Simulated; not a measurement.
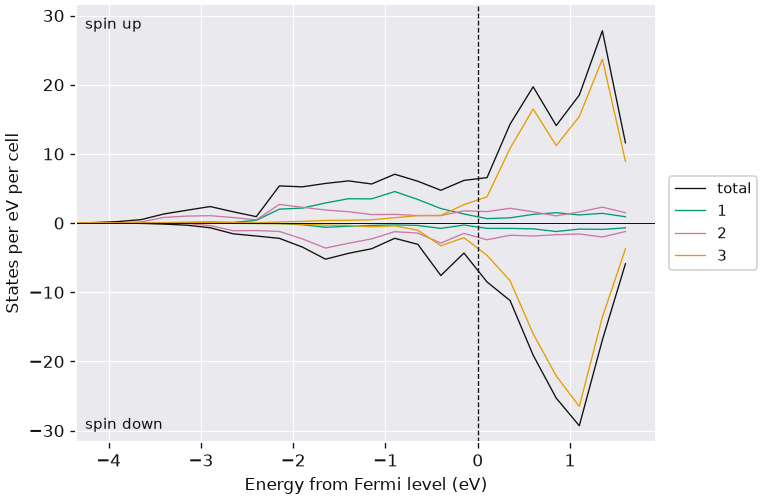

Density of states. Energies are counted from the Fermi level. The partial curves are projected on Löwdin-orthogonalised atomic shells. Spin-down states are drawn negative.

System: Ce$_{2}$V, space group P6_3/mmc, 6 atoms in the cell, a structure borrowed from another compound.

DFT with r2SCAN, PAW plane waves, spin-polarised, 5×5×4 k mesh, 500 eV cutoff.

Assign each number in the legend. The candidates: Ce 4f, Ce 5d, V 3d.

1 is V 3d; 2 is Ce 5d; 3 is Ce 4f.

What is the density of states at the Fermi level?

It is a metal. The density of states at the Fermi level isn't well fixed here: it changes fast, and within 0.3 eV it runs from 10 to 23 per eV and cell.

The run may have settled in a state above the lowest, so this need not be the ground state. The structure was built from a prototype or by substitution, so it need not be a known phase.

Run time: the run behind this (6 atoms in its input) took 6.1 min of wall time on one thread (processor not recorded). Command: `dft run input.yaml --threads 1 --pin off --max-ram 2560MiB --backend cpu --events-out ev --progress --plain --runs-dir out`. The program was a development build.
